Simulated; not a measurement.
# What other settings do to the phonons of PbS2 (model cell, started as fluorite)

Aim: a phonon run on PbS2 (model cell, started as fluorite) at the usual settings, then tests of other inputs against it.

Calculated with an electronic-structure code; DFT PBEsol, scalar-relativistic, plane waves, PAW.

The structure was built from a prototype and need not be the compound's stable phase.

## (1) The starting structure

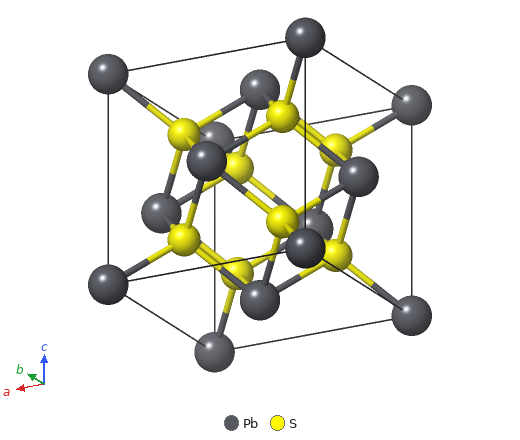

The cell as given, from a free direction (lead dark grey, sulfur yellow). This picture shows the conventional cell, with its axes. Some periodic images of atoms are drawn too.

As a file:

```cif
data_structure
_symmetry_space_group_name_H-M 'Fm-3m'
_symmetry_Int_Tables_number 225
_cell_length_a 6.6476
_cell_length_b 6.6476
_cell_length_c 6.6476
_cell_angle_alpha 90.000
_cell_angle_beta 90.000
_cell_angle_gamma 90.000
_cell_volume 293.76
loop_
_atom_site_label
_atom_site_type_symbol
_atom_site_symmetry_multiplicity
_atom_site_Wyckoff_symbol
_atom_site_fract_x
_atom_site_fract_y
_atom_site_fract_z
_atom_site_occupancy
Pb1 Pb 4 a 0.00000 0.00000 0.00000 1
S1 S 8 c 0.25000 0.75000 0.75000 1
```

## (2) Zone-centre response

The cell comes from relaxations at this level that are not shown. The zone centre comes first: it holds the modes that light can see, as far as symmetry allows. No field response is asked, since the mesh shows no gap.

input.yaml

```yaml
crystal:
  lattice:
    - [0.0, 3.3238060899, 3.3238060899]
    - [3.3238060899, 0.0, 3.3238060899]
    - [3.3238060899, 3.3238060899, 0.0]
  atoms:
    - { symbol: Pb, position: [0.0, 0.0, 0.0] }
    - { symbol: S, position: [0.25, 0.25, 0.25] }
    - { symbol: S, position: [0.75, 0.75, 0.75] }
kpoints:
  mp_grid: { grid: [12, 12, 12] }
hamiltonian:
  xc: pbesol
scf:
  occupations: { method: methfessel_paxton, width: 0.15 }
output:
  eigenvalues: true
phonons:
  method: dfpt
```

Launch:

```console
dft run input.yaml --threads 4 --pin off --max-ram 7168MiB --backend cpu --events-out ev --progress --plain --runs-dir out
```

Numbers of over 12 decimals in the logs are rounded to 6 here.

What it wrote:

```text
zone centre: on kpoints.mp_grid the ground state, and the responses unless they are solved on pairs of k-points, stand on 163 of the mesh's 1728 k-points, reduced under 8 symmetry operations, with k and −k counted as one. Each operation leaves every solved displacement unchanged or reverses it
Engine: dft, aarch64-unknown-linux-gnu
Pseudopotentials: kind: paw
Pseudopotential: Pb, paw, valence charge 14, recommended cutoff 420 eV (normal), Pb.paw
Pseudopotential: S, paw, valence charge 6, recommended cutoff 420 eV (normal), S.paw
Functional definition: PBEsol
  exchange = pbesol_x
  correlation = pbesol_c
Crystal: 3 atoms, lattice volume = 73.441 Å³
Basis set: ecut = 420 eV, 1459 PW (Γ), exchange–correlation on 64×64×64 points (8 copies of the dense FFT grid, shifted against one another)
Bands: 17, of which v1, the nominal top of the filled ones, is band 13 counted from 1 (12 counted from 0)
Symmetry: 48 space group operations
k-points: 163 of 1728 (irreducible under 8 space group operations, time reversal used)
Non-local potential: Pb, projectors of the file, l = 0: 2, l = 1: 2, l = 2: 2, l = 3: 2
Non-local potential: S, projectors of the file, l = 0: 2, l = 1: 2, l = 2: 2
PAW form: soft (Blöchl's): semilocal exchange-correlation on the pseudo side does not see the compensation charge
PAW frozen core: Pb, regenerated for the run's functional, and the local potential with it (the file was generated under x = pbe(κ = 0.804, μ = 0.219515), c = pbe(β = 0.066725))
PAW frozen core: S, regenerated for the run's functional, and the local potential with it (the file was generated under x = pbe(κ = 0.804, μ = 0.219515), c = pbe(β = 0.066725))
PAW one-centre angular grid: Pb, 590 points (default); XC on 64 Gauss nodes
PAW one-centre angular grid: S, 110 points (default); XC on 64 Gauss nodes
Initial density: superposition of atomic densities (neutral atoms: chi_scale 0, normalization atom), corrected by the library's trained network
Initial wavefunctions: pseudopotential atomic-orbital guess
Functional: x = pbesol(κ = 0.804, μ = 0.123457), c = pbesol(β = 0.046)
SCF iter   1: F=—  HF=-13523.961362 eV  |F-HF|=—  |Δ(HF+E_count)|=         —  Δρ=5.94e-3  dr2=3.68e-2  ethr=1.77e-3  ⟨swp⟩=6.9  Hψ=15420  notcnv=0
preconditioner: auto → LDOS  [metal: Δε(μ)=0.009 eV  Ē_g=13.017 eV  σ=0.150 eV  W_gap=0.05  n_scr=14 (ndim 8)  ℏωp=22.1 eV  f_vac=0.047  D(μ)=4.28/eV (n_scr^D=50)  β→1.0]
SCF iter   2: F=—  HF=-13523.950726 eV  |F-HF|=—  |Δ(HF+E_count)|=   1.06e-2  S|Δr|=    0.00e0  Δρ=2.08e-3  dr2=6.00e-3  ethr=1.41e-4  ⟨swp⟩=2.0  Hψ=5202  notcnv=0
SCF iter   3: F=—  HF=-13523.949345 eV  |F-HF|=—  |Δ(HF+E_count)|=   1.38e-3  S|Δr|=    0.00e0  Δρ=9.64e-4  dr2=4.08e-4  ethr=2.31e-5  ⟨swp⟩=2.0  Hψ=4703  notcnv=0
SCF iter   4: F=—  HF=-13523.949243 eV  |F-HF|=—  |Δ(HF+E_count)|=   1.02e-4  S|Δr|=    0.00e0  Δρ=1.40e-4  dr2=1.82e-5  ethr=1.57e-6  ⟨swp⟩=2.0  Hψ=4327  notcnv=0
SCF iter   5: F=—  HF=-13523.949236 eV  |F-HF|=—  |Δ(HF+E_count)|=   7.15e-6  S|Δr|=    0.00e0  Δρ=2.51e-5  dr2=3.30e-7  ethr=7.00e-8  ⟨swp⟩=2.0  Hψ=4812  notcnv=0
SCF iter   6: F=—  HF=-13523.949236 eV  |F-HF|=—  |Δ(HF+E_count)|=   9.80e-8  S|Δr|=    0.00e0  Δρ=3.30e-6  dr2=1.16e-8  ethr=1.27e-9  ⟨swp⟩=2.1  Hψ=3881  notcnv=0
SCF iter   7: F=—  HF=-13523.949236 eV  |F-HF|=—  |Δ(HF+E_count)|=  2.98e-10  S|Δr|=    0.00e0  Δρ=4.02e-7  dr2=2.15e-10  ethr=4.48e-11  ⟨swp⟩=2.1  Hψ=4737  notcnv=0
SCF iter   8: F=-13523.949236 eV  HF=-13523.949236 eV  |F-HF|=1.82e-12  |Δ(HF+E_count)|=  6.73e-11  S|Δr|=    0.00e0  Δρ=7.80e-8  dr2=6.99e-12  ethr=1.00e-12  ⟨swp⟩=7.6  Hψ=16777  notcnv=0
SCF 1 converged in 8 iterations: F = -13523.949236 eV  dr2 = 6.99e-12
  greatest PAW one-centre occupation: 0.981 electrons in one spin orbital (limit 2), on the Pb atom at site 0 (counted from 0), in its partial waves of l = 2
DFPT response loops at Γ: preconditioner auto → Kerker (q_TF=auto, 2.295 Å⁻¹) (partly filled bands, converged f_vac=0.045); β = 1.00, the filter's whole step (`scf.mixing.beta` (0.50) is not read by the response loops under this deck's `scf.mixing.preconditioner`; to damp them name `kerker` or `kerker_dos`, under which they read `scf.mixing.beta`, and type it under 1.00, their step now; both keys bind the ground state too); Broyden in place of MSR1
SCF converged after 8 iterations
Stability not checked: this state was not tested for a lower state beside it, because cold or Methfessel-Paxton smearing, or corrected tetrahedra, fill the levels in a way that the test cannot read (fill_not_monotonic; see scf.lower_state_search)
Free energy (F): -13523.949236 eV
Harris-Foulkes:  -13523.949236 eV  (|F-HF|=1.82e-12)
Internal energy: -13523.948681 eV  (E = F + TS)
E sigma→0 (E₀):  -13523.949097 eV
Entropy (-TS):   -0.000554 eV (-0.185 meV/atom)
Fermi energy:    6.623675 eV
--- Per-component energies (eV) ---
  E_band       = -70.461724
  E_kinetic    = 498.304401
  E_local      = -1455.741575  (includes V_loc(G=0)·N_el)
  E_nonlocal   = 411.175230
  E_hartree    = 563.134599
  E_xc         = -408.660018
  E_vxc        = -304.092527  (∫ρ·V_xc dr)
  E_paw        = -11424.721982  (= ΣΔE_a)
  E_vpaw       = -346.376458  (= ΣTr[D̂ρ^β])
  E_aug_tail   = 0.000048  (compensation charges beyond the density's cutoff)
  E_ewald      = -1707.625400
  E_core_change = 0.186015  (= ΣΔE_core)
  E_smearing   = -0.000554  (= −TS)
  E_closure    = 0.000000  (closes the sum)
  Σ components = -13523.949236   (vs F -13523.949236, Δ=0.00e0)
--- Band table (eV; the first three rows and the last of 163) ---
  k-point 0: bands = [... 9 lower, 4.2991, 4.2991, 5.4891, 5.4891, 5.4891, 9.2650, 9.2650, 9.2650]
  k-point 1: bands = [... 9 lower, 4.2580, 4.2580, 5.4611, 5.4611, 5.8731, 9.3473, 9.3722, 9.3722]
  k-point 2: bands = [... 9 lower, 4.1557, 4.1557, 5.3776, 5.3776, 6.4880, 9.6849, 9.6849, 9.7027]
  k-point 162: bands = [... 9 lower, 4.2112, 4.2112, 6.3145, 6.9101, 7.0378, 11.1566, 12.0477, 12.0477]
--- Phonons (Γ-DFPT): 2 representative perturbations + reference, on 163 of 1728 k-points (Σ response iterations 6) ---
  k mesh reduced under 8 symmetry operations, with k and −k counted as one. Each operation leaves every solved displacement unchanged or reverses it
  ASR residual: 5.878e-5 → 0.000e0 eV/Å²; symmetrization residual: 7.726e-6 eV/Å²
  ASR residual per site (eV/Å²): 4.45e-5 5.88e-5 5.88e-5
  Γ frequencies (cm⁻¹): 0.00 0.00 0.00 108.60 108.60 108.60 116.58 116.58 116.58
  non-analytic LO–TO correction: not included (Born effective charges unavailable; polar crystals: no LO–TO splitting at Γ)
```

Elapsed: 21 s, on 4 threads of Arm Neoverse V1, shared host; peak memory 0.91 GiB.

In the SCF lines HF is the Harris–Foulkes energy and dr2 the Hartree energy of the density residual, in eV; the loop may stop once dr2 is under the threshold and the program's other checks hold. Hψ counts applications of the Hamiltonian.

This step gave:

* volume per atom: 24.48 Å³
* gap on the k-mesh: 0 eV
* sum-rule residual before enforcement: 5.88e-5 eV/Å²
* point group: m-3m
* highest optical mode at the zone centre (no LO-TO term): 116.6 cm⁻¹
* lowest optical zone-centre mode: 108.6 cm⁻¹

Patterns of degenerate modes are one choice out of their space. The modes at Γ (shares of kinetic energy by element, %):

```csv
mode,frequency (cm⁻¹),symmetry,Pb %,S %
1,0.0,acoustic,76,24
2,0.0,acoustic,76,24
3,0.0,acoustic,76,24
4,108.6,T2g,0,100
5,108.6,T2g,0,100
6,108.6,T2g,0,100
7,116.6,T1u,24,76
8,116.6,T1u,24,76
9,116.6,T1u,24,76
```

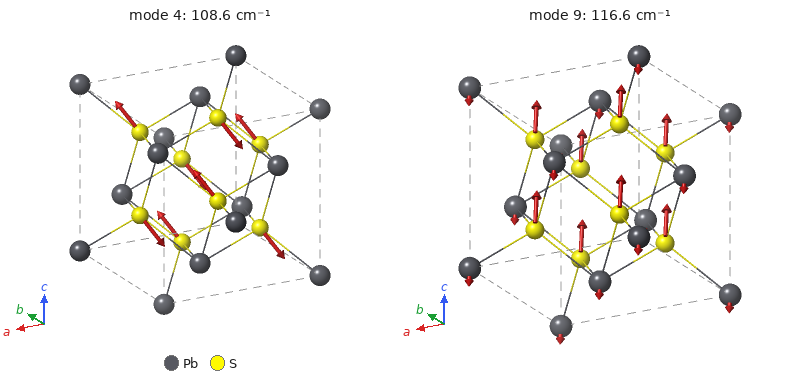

Displacement patterns of modes 4 and 9 at Γ; arrows are exaggerated. Some periodic images of atoms are drawn too.

Before it was imposed, the acoustic sum rule was missed by 5.9e-5 eV/Å². Small misses are needed for a sound result but don't prove that mesh and cutoff are converged. The lowest optical mode is real, 109 cm⁻¹.

## (3) The dispersion

Stability and thermal properties need the whole zone. Linear response on a 4×4×4 q mesh gives force constants as far as a supercell of that size would.

Edit input.yaml of step 2 so:

```diff
@@ -19 +19,8 @@
   method: dfpt
+  qmesh: [4, 4, 4]
+  temperatures: { t_max: 1000, t_step: 50 }
+  qpath:
+    path:
+      - [[0.0, 0.0, 0.0], [0.5, 0.0, 0.5], [0.625, 0.25, 0.625]]
+      - [[0.375, 0.375, 0.75], [0.0, 0.0, 0.0], [0.5, 0.5, 0.5], [0.5, 0.25, 0.75], [0.5, 0.0, 0.5]]
+    npoints: 10
```

What it wrote:

```text
Warning: phonons: the dynamical matrix that this run interpolates holds no multipole term above the dipole-dipole one, and a site of this crystal is no centre of inversion, so its interpolated transverse optical and acoustic branches and sound speeds can stay off near Gamma, and the density of states and the thermodynamics with them. What a run solves at a wave vector of phonons.qpoints, Gamma apart, where the deck admits one, is free of this, and under fd what a larger phonons.supercell samples
[...]
Crystal: 3 atoms, lattice volume = 73.441 Å³
Basis set: ecut = 420 eV, 1459 PW (Γ), exchange–correlation on 64×64×64 points (8 copies of the dense FFT grid, shifted against one another)
Bands: 17, of which v1, the nominal top of the filled ones, is band 13 counted from 1 (12 counted from 0)
Symmetry: 48 space group operations
k-points: 72 of 1728
[...]
SCF iter   1: F=—  HF=-13523.961316 eV  |F-HF|=—  |Δ(HF+E_count)|=         —  Δρ=5.95e-3  dr2=3.68e-2  ethr=1.77e-3  ⟨swp⟩=7.0  Hψ=6801  notcnv=0
[...]
SCF iter   8: F=-13523.949236 eV  HF=-13523.949236 eV  |F-HF|=3.64e-12  |Δ(HF+E_count)|=  7.09e-11  S|Δr|=    0.00e0  Δρ=8.05e-8  dr2=7.09e-12  ethr=1.00e-12  ⟨swp⟩=7.5  Hψ=7406  notcnv=0
SCF 1 converged in 8 iterations: F = -13523.949236 eV  dr2 = 7.09e-12
[...]
iter 1 solved again at ethr=5.94e-7 eV; its pass at ethr=3.10e-3 eV (dr2=1.54e-4 eV) is discarded
SCF iter   1: F=—  HF=-13523.949236 eV  |F-HF|=—  |Δ(HF+E_count)|=         —  Δρ=1.64e-6  dr2=9.16e-10  ethr=5.94e-7  ⟨swp⟩=3.4  Hψ=10023  notcnv=0
eigensolver tolerance schedule: the retry pair's looser diagonalisation over-reported the residual by 168566.59 of it (diagonalisation noise at an unbounded share of the residual, at the tolerance the schedule requests for it); recorded, not acted on — ethr = c·dr2/N_el stays at c = 1.0e-1
[...]
SCF iter   2: F=—  HF=-13523.949236 eV  |F-HF|=—  |Δ(HF+E_count)|=   5.71e-8  S|Δr|=    0.00e0  Δρ=2.19e-6  dr2=1.98e-9  ethr=3.52e-12  ⟨swp⟩=3.7  Hψ=3698  notcnv=0
[...]
SCF iter   6: F=-13523.949236 eV  HF=-13523.949236 eV  |F-HF|=1.82e-12  |Δ(HF+E_count)|=  1.09e-11  S|Δr|=    0.00e0  Δρ=7.72e-8  dr2=1.96e-12  ethr=1.00e-12  ⟨swp⟩=1.4  Hψ=3165  notcnv=0
SCF 2 converged in 6 iterations: F = -13523.949236 eV  dr2 = 1.96e-12
phonons: the bands overlap, so this run is a metal and interpolates without the dipole-dipole term. If the crystal is really an insulator or semiconductor, its LO-TO splitting is missing
NSCF: frozen V_eff on 72 k-points
[...]
DFPT response loops at q = (0, 0, 0) (fractional): preconditioner auto → Kerker (q_TF=auto, 2.295 Å⁻¹) (partly filled bands, converged f_vac=0.045); β = 1.00, the filter's whole step (`scf.mixing.beta` (0.50) is not read by the response loops under this deck's `scf.mixing.preconditioner`; to damp them name `kerker` or `kerker_dos`, under which they read `scf.mixing.beta`, and type it under 1.00, their step now; both keys bind the ground state too); Broyden in place of MSR1
[...]
SCF converged after 8 iterations
[...]
Free energy (F): -13523.949236 eV
[...]
Internal energy: -13523.948681 eV  (E = F + TS)
E sigma→0 (E₀):  -13523.949097 eV
Entropy (-TS):   -0.000554 eV (-0.185 meV/atom)
Fermi energy:    6.623675 eV
[...]
--- Band table (eV; the first three rows and the last of 72) ---
  k-point 0: bands = [... 9 lower, 4.2991, 4.2991, 5.4891, 5.4891, 5.4891, 9.2650, 9.2650, 9.2650]
  k-point 1: bands = [... 9 lower, 4.2580, 4.2580, 5.4611, 5.4611, 5.8731, 9.3473, 9.3722, 9.3722]
  k-point 2: bands = [... 9 lower, 4.1557, 4.1557, 5.3776, 5.3776, 6.4880, 9.6849, 9.6849, 9.7027]
  k-point 71: bands = [... 9 lower, 4.2112, 4.2112, 6.3145, 6.9101, 7.0378, 11.1566, 12.0477, 12.0477]
--- Phonons (Γ-DFPT): 2 representative perturbations + reference (Σ response iterations 6) ---
  ASR residual: 6.092e-5 → 0.000e0 eV/Å²; symmetrization residual: 6.831e-6 eV/Å²
  ASR residual per site (eV/Å²): 4.24e-5 6.09e-5 6.09e-5
  Γ frequencies (cm⁻¹): 0.00 0.00 0.00 108.60 108.60 108.60 116.58 116.58 116.58
--- Phonons (arbitrary-q DFPT): 8 irreducible q on the 4×4×4 mesh ---
  q = [0.0000, 0.0000, 0.0000] (star 1, of the zone-centre solve; hermiticity 5.58e-6, symmetrization 6.43e-12): -0.00 -0.00 0.00 108.60 108.60 108.60 116.58 116.58 116.58
  q = [0.0000, 0.0000, 0.2500] (star 8, 2 solved perturbations on 936 of 1728 k-point pairs; hermiticity 2.94e-6, symmetrization 3.43e-7): -63.23 -63.23 -40.57 44.26 89.03 89.03 101.76 108.93 108.93
[...]
q = [0.0000, 0.2500, 0.2500] (star 6, 4 solved perturbations in 1608 linear systems a pass and spin channel, the states on 510 of 1728 k-point pairs; hermiticity 1.15e-6, symmetrization 7.22e-9): -84.95 -36.25 -36.25 28.79 75.38 75.38 91.50 129.37 129.37
[...]
sum rule: each row above includes the acoustic sum rule's correction from the zone centre's row sums; it moved no ω² by more than (0.72 cm⁻¹)²
  mesh force constants: q→R imaginary residual 5.87e-18; ASR residual 6.092e-5 → 0.000e0 eV/Å²; symmetrization residual 1.776e-15 eV/Å²
  interpolated dispersion: 62 rows × 9 modes
  density of states and harmonic sums: on the 16×16×16 q-mesh, interpolated from the force constants of a 4×4×4 supercell (no non-analytic term)
  largest difference from the sums on the solved wave vectors: F 9.04e-2 eV, S 1.05e-4 and C_V 1.63e-5 eV/K
  zero-point energy: 0.026419 eV/cell   skipped modes (ω ≤ 0): 576, of them read as no rigid motion or as one in doubt: 573 (4.071e0 modes/cell left out, lowest -217.12 cm⁻¹)   left out of the sums: 4.52e-1 of the cell's modes: C_V's classical limit lies that fraction below 3 k_B per atom; for a crystal, a wire or a layer, F and S can be off by more, and a phonons.interpolated_qmesh denser along its periods is the remedy for the sampling
```

Elapsed: 10 min, on 4 threads; peak memory 4 GiB; 41 min of CPU time.

This step gave:

```yaml
sum_rule_residual_before_enforcement: 6.09e-5 eV/Å²
lowest_frequency_on_the_path: -217.1 cm⁻¹
highest_frequency_on_the_path_or_at_a_solved_wavevector: 129.4 cm⁻¹
lowest_mode_on_the_q_mesh_acoustic_modes_at_gamma_apart: -217.1 cm⁻¹
```

Frequencies (cm⁻¹) solved at each irreducible wavevector; negative means imaginary. Frequencies by wavevector, by row:

```csv
q in reciprocal lattice units,star,mode 1,mode 2,mode 3,mode 4,mode 5,mode 6,mode 7,mode 8,mode 9
0 0 0,1,0,0,0,108.6,108.6,108.6,116.6,116.6,116.6
0 0 0.25,8,-63.2,-63.2,-40.6,44.3,89,89,101.8,108.9,108.9
0 0 -0.5,4,-140.3,-86.2,-80.2,-80.2,74.5,74.5,80.2,99.3,99.3
0 0.25 0.25,6,-85,-36.2,-36.2,28.8,75.4,75.4,91.5,129.4,129.4
0 0.25 -0.5,24,-150.6,-90.5,-84.2,-34.2,7.6,32.9,87,115.5,121.7
0 0.25 -0.25,12,-94.9,-64.1,-44.1,-38.6,29.5,46.2,100.1,109.7,122.2
0 -0.5 -0.5,3,-217.1,-75.3,-75.3,-59.7,-59.7,62.9,80.9,116.3,116.3
0.25 -0.5 -0.25,6,-160,-111.9,-63.9,-49.7,-49.7,70.5,96.1,96.1,112.5
```

Symmetry leaves 8 wavevectors to solve. The lowest mode among them, the acoustic zeros apart, lies at q = (0, -0.5, -0.5) and is imaginary, 217.1i cm⁻¹, so the energy falls along it.

[end of part 1 of 2]

[Logs are printed without paths, hosts, clocks, repeated set-up lines and the standing remarks that a program may print on its own settings, such as how far it seeks lower states.]

[Hosts, paths, dates, database ids (printed as entryN), source tags and the programs' standing remarks are cut or masked in the printed files.]
